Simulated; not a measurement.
Run report: CH5AlN2O, nudged elastic band (part 1 of 2)

The run: nudged elastic band of CH5AlN2O. Method and program: RHF/6-31G*.

It belongs to a series of runs on one base structure; here: band between the two ends. Figures and captions count atoms from 1; the log counts them from 0 in places.

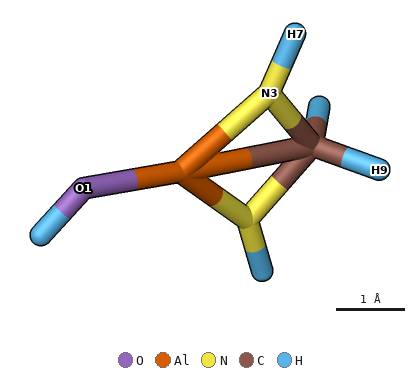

Fig. 1: The input geometry (stick view, seen at a tilt; atoms are numbered from 1 in the order of the input). Sticks mark near contacts. Bond lengths as drawn: Al–C 2.31 Å, Al–N 1.76 to 1.77 Å, Al–O 1.68 Å, C–H 1.09 Å, C–N 1.47 Å, H–N 0.99 Å and H–O 0.94 Å.

### Results in brief

```tsv
quantity	value
outcome	converged
highest image above the start	0.034 eV
highest image above the end	0.034 eV
hardware	1 thread of Arm Neoverse V1, 24 GiB of memory available, shared host
wall time	8.4 min
peak memory	0.16 GiB
```

### Remarks

Whether the highest image is a saddle point, and of what order, was not checked.

### Input
```yaml
crystal:
  periodic: [false, false, false]
  atoms:
    - { symbol: O, position_ang: [0.937402, -0.16694, -2.550789] }
    - { symbol: Al, position_ang: [0.383971, -0.075511, -0.966122] }
    - { symbol: "N", position_ang: [0.91476, -0.510142, 0.657651] }
    - { symbol: C, position_ang: [-0.328819, 0.022148, 1.224217] }
    - { symbol: "N", position_ang: [-0.99166, 0.475754, -0.004185] }
    - { symbol: H, position_ang: [0.510341, 0.107288, -3.345191] }
    - { symbol: H, position_ang: [1.549271, -0.98554, 1.253106] }
    - { symbol: H, position_ang: [-0.904703, -0.743912, 1.743123] }
    - { symbol: H, position_ang: [-0.147436, 0.842277, 1.918657] }
    - { symbol: H, position_ang: [-1.840027, 0.983577, 0.072533] }
basis:
  gaussian: { orbitals: "6-31G*" }
hamiltonian:
  xc: hf
neb:
  order_check: false
  images: 9
  f_tol: 0.05
  max_iterations: 57
  final_atoms:
    - { symbol: O, position_ang: [0.50441728, 0.05579856, -2.67420093] }
    - { symbol: Al, position_ang: [0.17737509, 0.02995333, -1.02535025] }
    - { symbol: "N", position_ang: [0.85145596, -0.50641284, 0.51692911] }
    - { symbol: C, position_ang: [-0.32041197, 0.01984979, 1.22650741] }
    - { symbol: "N", position_ang: [-1.08137458, 0.55308651, 0.09203078] }
    - { symbol: H, position_ang: [1.25438502, -0.28205478, -3.13467106] }
    - { symbol: H, position_ang: [1.57221803, -0.94000827, 1.04206108] }
    - { symbol: H, position_ang: [-0.86477536, -0.76150187, 1.75633777] }
    - { symbol: H, position_ang: [-0.05223561, 0.79561251, 1.94333524] }
    - { symbol: H, position_ang: [-1.95795386, 0.98467605, 0.26002084] }
  initial_path:
    images:
      - { positions_ang: [[0.937402, -0.16694, -2.550789], [0.383971, -0.075511, -0.966122], [0.91476, -0.510142, 0.657651], [-0.328819, 0.022148, 1.224217], [-0.99166, 0.475754, -0.004185], [0.510341, 0.107288, -3.345191], [1.549271, -0.98554, 1.253106], [-0.904703, -0.743912, 1.743123], [-0.147436, 0.842277, 1.918657], [-1.840027, 0.983577, 0.072533]] }
      - { positions_ang: [[0.96599999, -0.16074305, -2.5731802], [0.39003782, -0.0700465, -0.96382252], [0.92790026, -0.44445157, 0.68873566], [-0.32337213, 0.02252567, 1.23454851], [-1.02594128, 0.41133275, 0.00225521], [0.47923627, 0.09621449, -3.32374518], [1.50061548, -1.02432038, 1.1975196], [-0.86381681, -0.76513728, 1.76432277], [-0.20649606, 0.86299569, 1.9257105], [-1.76106355, 1.02062918, 0.05065565]] }
      - { positions_ang: [[0.99459797, -0.15454611, -2.59557139], [0.39610465, -0.06458201, -0.96152304], [0.94104053, -0.37876114, 0.71982031], [-0.31792527, 0.02290334, 1.24488002], [-1.06022257, 0.34691151, 0.00869541], [0.44813155, 0.08514099, -3.30229936], [1.45195996, -1.06310076, 1.1419332], [-0.82293062, -0.78636256, 1.78552254], [-0.26555611, 0.88371438, 1.932764], [-1.68210009, 1.05768137, 0.02877831]] }
      - { positions_ang: [[1.02319596, -0.14834916, -2.61796259], [0.40217147, -0.05911751, -0.95922356], [0.95418079, -0.31307071, 0.75090497], [-0.3124784, 0.02328101, 1.25521153], [-1.09450385, 0.28249026, 0.01513562], [0.41702682, 0.07406748, -3.28085354], [1.40330444, -1.10188114, 1.0863468], [-0.78204443, -0.80758784, 1.80672231], [-0.32461617, 0.90443307, 1.93981751], [-1.60313664, 1.09473355, 0.00690096]] }
      - { positions_ang: [[1.05179395, -0.14215222, -2.64035378], [0.4082383, -0.05365302, -0.95692408], [0.96732106, -0.24738028, 0.78198962], [-0.30703153, 0.02365868, 1.26554304], [-1.12878514, 0.21806901, 0.02157582], [0.38592209, 0.06299397, -3.25940772], [1.35464893, -1.14066152, 1.03076041], [-0.74115823, -0.82881311, 1.82792208], [-0.38367623, 0.92515176, 1.94687101], [-1.52417319, 1.13178573, -0.01497639]] }
      - { positions_ang: [[1.08039194, -0.13595527, -2.66274498], [0.41430512, -0.04818852, -0.9546246], [0.98046132, -0.18168985, 0.81307428], [-0.30158467, 0.02403635, 1.27587455], [-1.16306642, 0.15364776, 0.02801603], [0.35481737, 0.05192047, -3.2379619], [1.30599341, -1.1794419, 0.97517401], [-0.70027204, -0.85003839, 1.84912184], [-0.44273628, 0.94587045, 1.95392451], [-1.44520974, 1.16883792, -0.03685374]] }
      - { positions_ang: [[0.965197, -0.09760451, -2.66503617], [0.36691911, -0.03256015, -0.96876973], [0.95466025, -0.24663445, 0.75384524], [-0.30535013, 0.02319904, 1.26600112], [-1.14672805, 0.23353551, 0.04081898], [0.5347309, -0.01487458, -3.21730373], [1.35923833, -1.13155518, 0.98855142], [-0.73317271, -0.83233109, 1.83056503], [-0.36463615, 0.91581886, 1.95180666], [-1.54775856, 1.13200554, 0.02252118]] }
      - { positions_ang: [[0.85000207, -0.05925374, -2.66732736], [0.31953311, -0.01693178, -0.98291486], [0.92885918, -0.31157905, 0.69461621], [-0.30911559, 0.02236173, 1.25612769], [-1.13038968, 0.31342326, 0.05362193], [0.71464443, -0.08166963, -3.19664556], [1.41248326, -1.08366845, 1.00192884], [-0.76607337, -0.81462378, 1.81200821], [-0.28653602, 0.88576727, 1.9496888], [-1.65030738, 1.09517317, 0.0818961]] }
      - { positions_ang: [[0.73480714, -0.02090297, -2.66961855], [0.2721471, -0.00130341, -0.99705999], [0.90305811, -0.37652364, 0.63538718], [-0.31288105, 0.02152442, 1.24625426], [-1.11405131, 0.39331101, 0.06642488], [0.89455796, -0.14846468, -3.17598739], [1.46572818, -1.03578172, 1.01530625], [-0.79897403, -0.79691648, 1.7934514], [-0.20843588, 0.85571568, 1.94757095], [-1.75285621, 1.0583408, 0.14127101]] }
      - { positions_ang: [[0.61961221, 0.01744779, -2.67190974], [0.22476109, 0.01432496, -1.01120512], [0.87725703, -0.44146824, 0.57615814], [-0.31664651, 0.0206871, 1.23638083], [-1.09771294, 0.47319876, 0.07922783], [1.07447149, -0.21525973, -3.15532923], [1.51897311, -0.987895, 1.02868367], [-0.8318747, -0.77920917, 1.77489459], [-0.13033575, 0.8256641, 1.94545309], [-1.85540503, 1.02150843, 0.20064593]] }
      - { positions_ang: [[0.50441728, 0.05579856, -2.67420093], [0.17737509, 0.02995333, -1.02535025], [0.85145596, -0.50641284, 0.51692911], [-0.32041197, 0.01984979, 1.22650741], [-1.08137458, 0.55308651, 0.09203078], [1.25438502, -0.28205478, -3.13467106], [1.57221803, -0.94000827, 1.04206108], [-0.86477536, -0.76150187, 1.75633777], [-0.05223561, 0.79561251, 1.94333524], [-1.95795386, 0.98467605, 0.26002084]] }
```

Launched with:
```bash
dft run input.yaml --threads 1 --pin off --max-ram 2048MiB --backend cpu --events-out ev --progress --plain --runs-dir out
```

### Output
```
Engine: dft, aarch64-unknown-linux-gnu
Functional definition: HF
  exchange = exact_x
  correlation = 0
962 factors; integrals over basis functions are off by at most 3.0e-4 eV
mean field evaluation 1: about -12689.0852 eV, gradient 5.1e1 eV
mean field evaluation 2: about -12689.1562 eV, gradient 5.1e1 eV
mean field evaluation 4: about -12694.2554 eV, gradient 3.2e0 eV
mean field evaluation 8: about -12694.2972 eV, gradient 2.4e-1 eV
mean field -12694.29744243 eV, -466.5068265055 hartree, gradient 2.7e-5 eV, S^2 0.000000; 0 other end points of the search recorded, 0 dependent functions left out
the calculation of the forces begins
reference -12694.29744243 eV, -466.5068265055 hartree; 23, 23 occupied and 66, 66 virtual orbitals, 962 factors
962 factors; integrals over basis functions are off by at most 3.5e-4 eV
mean field evaluation 16: about -12694.2555 eV, gradient 3.2e0 eV
mean field -12694.29744806 eV, -466.5068267125 hartree, gradient 2.6e-5 eV, S^2 0.000000; 0 other end points of the search recorded, 0 dependent functions left out
[... from here on the field's lines of each further geometry are left out, up to the last ...]
NEB iter   1: max|band force component| = 1.209e2 eV/Å  barrier→ = 14.9825 eV  barrier← = 14.9825 eV  Δτ_max = 0.1963 Å  (384 SCF iters)
NEB iter   2: max|band force component| = 2.848e1 eV/Å  barrier→ = 4.4878 eV  barrier← = 4.4878 eV  Δτ_max = 0.1927 Å  (306 SCF iters)
NEB iter   3: max|band force component| = 1.643e1 eV/Å  barrier→ = 1.3687 eV  barrier← = 1.3687 eV  Δτ_max = 0.1920 Å  (295 SCF iters)
NEB iter   4: max|band force component| = 8.908e0 eV/Å  barrier→ = 0.6439 eV  barrier← = 0.6439 eV  Δτ_max = 0.1914 Å  (289 SCF iters)
NEB iter   5: max|band force component| = 2.291e0 eV/Å  barrier→ = 0.3008 eV  barrier← = 0.3008 eV  Δτ_max = 0.2000 Å  (287 SCF iters)
NEB iter   6: max|band force component| = 4.912e0 eV/Å  barrier→ = 0.4311 eV  barrier← = 0.4311 eV  Δτ_max = 0.1051 Å  (285 SCF iters)
NEB iter   7: max|band force component| = 1.793e0 eV/Å  barrier→ = 0.1930 eV  barrier← = 0.1930 eV  Δτ_max = 0.0998 Å  (295 SCF iters)
NEB iter   8: max|band force component| = 1.433e0 eV/Å  barrier→ = 0.1196 eV  barrier← = 0.1197 eV  Δτ_max = 0.1014 Å  (292 SCF iters)
NEB iter   9: max|band force component| = 1.333e0 eV/Å  barrier→ = 0.0913 eV  barrier← = 0.0913 eV  Δτ_max = 0.0507 Å  (291 SCF iters)
NEB iter  10: max|band force component| = 4.867e-1 eV/Å  barrier→ = 0.0846 eV  barrier← = 0.0846 eV  CI = image 4  Δτ_max = 0.0982 Å  (293 SCF iters)
NEB iter  11: max|band force component| = 1.032e0 eV/Å  barrier→ = 0.1039 eV  barrier← = 0.1039 eV  CI = image 3  Δτ_max = 0.0502 Å  (292 SCF iters)
NEB iter  12: max|band force component| = 2.883e-1 eV/Å  barrier→ = 0.0801 eV  barrier← = 0.0801 eV  CI = image 4  Δτ_max = 0.1023 Å  (295 SCF iters)
NEB iter  13: max|band force component| = 6.844e-1 eV/Å  barrier→ = 0.0794 eV  barrier← = 0.0794 eV  CI = image 4  Δτ_max = 0.0502 Å  (291 SCF iters)
NEB iter  14: max|band force component| = 4.780e-1 eV/Å  barrier→ = 0.0732 eV  barrier← = 0.0732 eV  CI = image 4  Δτ_max = 0.0507 Å  (294 SCF iters)
NEB iter  15: max|band force component| = 2.122e-1 eV/Å  barrier→ = 0.0708 eV  barrier← = 0.0708 eV  CI = image 4  Δτ_max = 0.0502 Å  (295 SCF iters)
NEB iter  16: max|band force component| = 1.946e-1 eV/Å  barrier→ = 0.0661 eV  barrier← = 0.0661 eV  CI = image 4  Δτ_max = 0.0504 Å  (296 SCF iters)
NEB iter  17: max|band force component| = 1.499e-1 eV/Å  barrier→ = 0.0596 eV  barrier← = 0.0596 eV  CI = image 4  Δτ_max = 0.0503 Å  (290 SCF iters)
NEB iter  18: max|band force component| = 3.152e-1 eV/Å  barrier→ = 0.0519 eV  barrier← = 0.0519 eV  CI = image 4  Δτ_max = 0.0252 Å  (296 SCF iters)
NEB iter  19: max|band force component| = 1.624e-1 eV/Å  barrier→ = 0.0475 eV  barrier← = 0.0475 eV  CI = image 4  Δτ_max = 0.0251 Å  (275 SCF iters)
NEB iter  20: max|band force component| = 1.466e-1 eV/Å  barrier→ = 0.0439 eV  barrier← = 0.0439 eV  CI = image 4  Δτ_max = 0.0251 Å  (302 SCF iters)
NEB iter  21: max|band force component| = 1.352e-1 eV/Å  barrier→ = 0.0400 eV  barrier← = 0.0400 eV  CI = image 4  Δτ_max = 0.0250 Å  (293 SCF iters)
NEB iter  22: max|band force component| = 1.180e-1 eV/Å  barrier→ = 0.0369 eV  barrier← = 0.0369 eV  CI = image 4  Δτ_max = 0.0250 Å  (296 SCF iters)
NEB iter  23: max|band force component| = 1.581e-1 eV/Å  barrier→ = 0.0347 eV  barrier← = 0.0347 eV  CI = image 5  Δτ_max = 0.0501 Å  (296 SCF iters)
NEB iter  24: max|band force component| = 8.256e-2 eV/Å  barrier→ = 0.0348 eV  barrier← = 0.0348 eV  CI = image 5  Δτ_max = 0.0301 Å  (263 SCF iters)
NEB iter  25: max|band force component| = 7.480e-2 eV/Å  barrier→ = 0.0348 eV  barrier← = 0.0348 eV  CI = image 5  Δτ_max = 0.0500 Å  (285 SCF iters)
NEB iter  26: max|band force component| = 9.611e-2 eV/Å  barrier→ = 0.0347 eV  barrier← = 0.0347 eV  CI = image 5  Δτ_max = 0.0250 Å  (249 SCF iters)
NEB iter  27: max|band force component| = 1.557e-2 eV/Å  barrier→ = 0.0344 eV  barrier← = 0.0344 eV  CI = image 5  Δτ_max = 0.0122 Å  (240 SCF iters)
the calculation of the forces begins
reference -12694.29557857 eV, -466.5067580098 hartree; 23, 23 occupied and 66, 66 virtual orbitals, 962 factors
962 factors; integrals over basis functions are off by at most 3.4e-4 eV
mean field -12694.26321277 eV, -466.5055685885 hartree, gradient 2.1e-5 eV, S^2 0.000000; 1 other end points of the search recorded, 0 dependent functions left out
the calculation of the forces begins
reference -12694.26321277 eV, -466.5055685885 hartree; 23, 23 occupied and 66, 66 virtual orbitals, 962 factors
NEB iter  28: max|band force component| = 2.932e-2 eV/Å  barrier→ = 0.0342 eV  barrier← = 0.0342 eV  CI = image 5  Δτ_max = 0.0000 Å  (356 SCF iters)
```
